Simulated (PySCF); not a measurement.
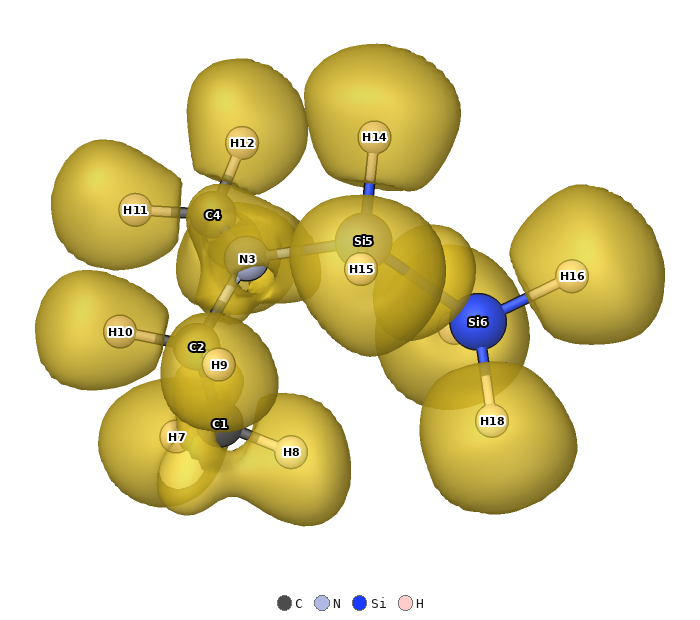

Figure 1: C3H12NSi2 (SMILES [CH2]CN(C)[SiH2][SiH3]) (doublet). Isosurface of the ELF at 0.75 (yellow), seen across its widest extent. Only the valence region is drawn (cores and ρ < 0.01 e/Å³ removed).

Geometry: GFN2-xTB.

Computed with UKS B3LYP, pcH-1 on C H N Si, non-relativistic, mean-field spin-orbit, GIAO (PySCF 2.14.0, density-fitted response routines).

```xyz
18

C    -1.3552   -1.4969   -0.3755
C    -1.4646   -0.5737    0.7649
N    -0.6185    0.6076    0.5720
C    -1.0808    1.4927   -0.4666
Si    1.0694    0.5409    0.9579
Si    2.4162   -0.5324   -0.5909
H    -2.0423   -1.4338   -1.1983
H    -0.4257   -2.0099   -0.5416
H    -1.1248   -1.0475    1.6906
H    -2.4964   -0.2324    0.9017
H    -2.1469    1.6912   -0.3322
H    -0.5399    2.4344   -0.3942
H    -0.9305    1.0895   -1.4744
H     1.4191    1.9601    1.1224
H     1.0736   -0.0937    2.2833
H     3.8123   -0.0896   -0.5251
H     1.9836   -0.3084   -1.9776
H     2.4427   -1.9918   -0.4280
```

Where are the electrons localised?

The ELF exceeds this value in one region between bonded Si–Si atoms (shared pairs), ten regions around hydrogen nuclei, one region on N in which the atom's valence shell and bonds are merged and one joined region spread over several atoms (C, H), in which their bonds and any lone pairs are merged. Along the contacts the grid gives the following. C–N (1.44 Å): the ELF peaks at about 0.90 between the atoms, as expected for a covalent bond. C–C (1.47 Å): the ELF peaks at about 0.95 between the atoms: a covalent bond.

Timing: the PySCF run behind this (18 atoms in its input) took 3 min on one thread of Intel Xeon at 2.5 GHz, with a peak memory of 0.97 GiB. The host was shared, so the time is rough.
